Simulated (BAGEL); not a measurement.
**CHClFNSi (SMILES FC1=N[SiH]1Cl): HF/3-21G (density fitting with qzvpp-jkfit)**

Aim: the vertical singlet–triplet gap of CHClFNSi at HF/3-21G (density fitting with qzvpp-jkfit), from 2 runs. 

The results are computed with BAGEL 1.2.2.

## 1. The molecule

CHClFNSi has 6 atoms, charge 0, and is taken as a singlet. As SMILES, `FC1=N[SiH]1Cl`. Geometry: relaxed at PBE0-D4/def2-TZVP.

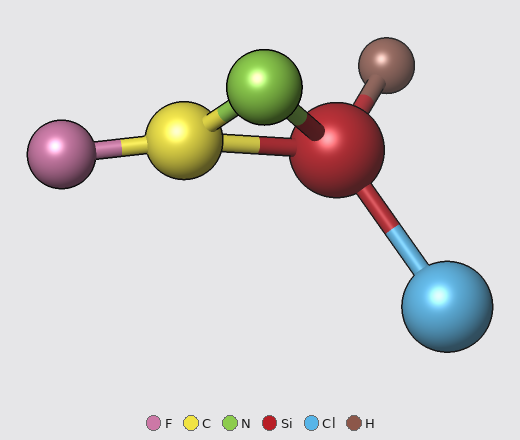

The structure, seen from a chosen angle (fluorine pink, carbon yellow, nitrogen green, silicon red, chlorine blue, hydrogen brown).

## 2. A single-point energy at HF/3-21G (density fitting with qzvpp-jkfit)

Contents of input.json:

```json
{ "bagel" : [

{
  "title" : "molecule",
  "basis" : "3-21g",
  "df_basis" : "qzvpp-jkfit",
  "angstrom" : true,
  "geometry" : [
    { "atom" : "F", "xyz" : [       0.158300,      -2.281300,      -0.638700 ] },
    { "atom" : "C", "xyz" : [       0.216600,      -1.043700,      -0.212100 ] },
    { "atom" : "N", "xyz" : [       1.240300,      -0.391700,       0.161000 ] },
    { "atom" : "Si", "xyz" : [      -0.233900,       0.593200,       0.234800 ] },
    { "atom" : "Cl", "xyz" : [      -0.525700,       2.070200,      -1.116500 ] },
    { "atom" : "H", "xyz" : [      -0.813600,       0.989400,       1.525400 ] }
  ]
},

{
  "title" : "hf"
},

{
  "title" : "print",
  "file" : "orbitals.molden",
  "orbitals" : true
}

]}
```

Started as:

```bash
BAGEL_NUM_THREADS=1 BAGEL input.json > input.out
```

What it wrote:

```text
* using 1 threads per process

  ===============================================================
  ===============================================================

  *** Geometry ***

  { "atom" : "F", "xyz" : [      0.299144,     -4.311032,     -1.206968 ] },
  { "atom" : "C", "xyz" : [      0.409315,     -1.972307,     -0.400811 ] },
  { "atom" : "N", "xyz" : [      2.343827,     -0.740206,      0.304246 ] },
  { "atom" : "Si", "xyz" : [     -0.442007,      1.120986,      0.443708 ] },
  { "atom" : "Cl", "xyz" : [     -0.993429,      3.912111,     -2.109879 ] },
  { "atom" : "H", "xyz" : [     -1.537481,      1.869695,      2.882588 ] },

  Number of auxiliary basis functions:      503

  Since a DF basis is specified, we compute 2- and 3-index integrals:
    o Being stored without compression. Storage requirement is 0.012 GB

  Number of basis functions:       55
  Number of electrons      :       54

    * METHOD: MOLECULE                             0.27

  *** RHF ***

  === Nuclear Repulsion ===
   257.9161446574

      * DIIS with orbital gradients will be used.

  === RHF iteration (3-21g) ===
      0       -935.72898582          0.02531266           0.06
      1       -935.83818136          0.01869268           0.06
      2       -935.91371750          0.00208537           0.06
      3       -935.91562308          0.00117882           0.06
      4       -935.91613991          0.00029516           0.06
      5       -935.91622309          0.00013864           0.06
      6       -935.91623918          0.00005976           0.06
      7       -935.91624303          0.00001351           0.06
      8       -935.91624320          0.00000556           0.06
      9       -935.91624322          0.00000315           0.08
     10       -935.91624323          0.00000091           0.06
     11       -935.91624323          0.00000034           0.06
     12       -935.91624323          0.00000012           0.06
     13       -935.91624323          0.00000005           0.06
     14       -935.91624323          0.00000002           0.06
     15       -935.91624323          0.00000001           0.06
    * SCF iteration converged.

    * Permanent dipole moment:
           (    0.911503,    -0.209487,    -0.713494) a.u.

    * METHOD: HF                                   1.15

    * METHOD: PRINT                                0.01

  ===============================================================
```

It took 1.7 s on 1 thread of Intel Xeon Platinum 8259CL at 2.50GHz (Skylake/Cascade Lake), shared host; peak memory 0.09 GiB.

## 3. The triplet, same level

Contents of calc.json:

```json
{ "bagel": [

{
  "title": "molecule",
  "basis": "3-21g",
  "df_basis": "qzvpp-jkfit",
  "angstrom": true,
  "geometry": [
    { "atom": "F", "xyz": [       0.158300,      -2.281300,      -0.638700 ] },
    { "atom": "C", "xyz": [       0.216600,      -1.043700,      -0.212100 ] },
    { "atom": "N", "xyz": [       1.240300,      -0.391700,       0.161000 ] },
    { "atom": "Si", "xyz": [      -0.233900,       0.593200,       0.234800 ] },
    { "atom": "Cl", "xyz": [      -0.525700,       2.070200,      -1.116500 ] },
    { "atom": "H", "xyz": [      -0.813600,       0.989400,       1.525400 ] }
  ]
},

{
  "title": "uhf",
  "nopen": 2
},

{
  "title": "print",
  "file": "orbitals.molden",
  "orbitals": true
}

]}
```

Started as:

```bash
BAGEL_NUM_THREADS=1 BAGEL calc.json > calc.out
```

What it wrote:

```text
* using 1 threads per process

  ===============================================================
  ===============================================================

  *** Geometry ***

  { "atom" : "F", "xyz" : [      0.299144,     -4.311032,     -1.206968 ] },
  { "atom" : "C", "xyz" : [      0.409315,     -1.972307,     -0.400811 ] },
  { "atom" : "N", "xyz" : [      2.343827,     -0.740206,      0.304246 ] },
  { "atom" : "Si", "xyz" : [     -0.442007,      1.120986,      0.443708 ] },
  { "atom" : "Cl", "xyz" : [     -0.993429,      3.912111,     -2.109879 ] },
  { "atom" : "H", "xyz" : [     -1.537481,      1.869695,      2.882588 ] },

  Number of auxiliary basis functions:      503

  Since a DF basis is specified, we compute 2- and 3-index integrals:
    o Being stored without compression. Storage requirement is 0.012 GB

  Number of basis functions:       55
  Number of electrons      :       54

    * METHOD: MOLECULE                             0.39

  *** Open-shell HF ***

  === Nuclear Repulsion ===
   257.9161446574

      * DIIS with orbital gradients will be used.

  === UHF iteration (3-21g) ===
      0       -935.57759287          0.04456266           0.12
      1       -935.71191200          0.03013057           0.12
      2       -935.75429916          0.01921167           0.12
      3       -935.77948297          0.00273067           0.12
      4       -935.78288438          0.00166734           0.11
      5       -935.78460128          0.00080975           0.15
      6       -935.78502250          0.00028872           0.12
      7       -935.78507235          0.00013798           0.12
      8       -935.78508445          0.00008262           0.11
      9       -935.78509126          0.00006273           0.12
     10       -935.78509616          0.00004824           0.12
     11       -935.78509934          0.00003885           0.13
     12       -935.78510262          0.00002845           0.12
     13       -935.78510432          0.00001657           0.12
     14       -935.78510480          0.00000899           0.11
     15       -935.78510487          0.00000615           0.12
     16       -935.78510494          0.00000406           0.12
     17       -935.78510497          0.00000191           0.12
     18       -935.78510497          0.00000113           0.12
     19       -935.78510497          0.00000081           0.12
     20       -935.78510498          0.00000057           0.12
     21       -935.78510498          0.00000035           0.12
     22       -935.78510498          0.00000021           0.12
     23       -935.78510498          0.00000013           0.12
     24       -935.78510498          0.00000008           0.12
     25       -935.78510498          0.00000006           0.12
     26       -935.78510498          0.00000004           0.12
     27       -935.78510498          0.00000003           0.12
     28       -935.78510498          0.00000002           0.11
     29       -935.78510498          0.00000001           0.12
     30       -935.78510498          0.00000001           0.16
    * SCF iteration converged.

    * S^2 (UHF) is 2.0357

    * Permanent dipole moment:
           (    0.585986,    -0.527582,    -0.848148) a.u.

    * METHOD: UHF                                  3.94

    * METHOD: PRINT                                0.01

  ===============================================================
```

Wall time 4.8 s (1 thread of Intel Xeon Platinum 8259CL at 2.50GHz (Skylake/Cascade Lake), shared host); peak memory 0.092 GiB.

## 4. Results

At HF/3-21G (density fitting with qzvpp-jkfit):

| quantity | value |
| --- | --- |
| singlet: total energy | -935.91624 Eh |
| singlet: dipole moment | 2.99 D |
| singlet: HOMO energy | -11.02 eV |
| singlet: LUMO energy | 2.45 eV |
| singlet: HOMO–LUMO gap | 13.46 eV |
| triplet: total energy | -935.78510 Eh |
| triplet: dipole moment | 2.94 D |
| triplet: ⟨S²⟩ | 2.036 |
| vertical energy of the triplet above the singlet | 3.568 eV |

At this shape the triplet lies 3.57 eV (344 kJ/mol) above the singlet.
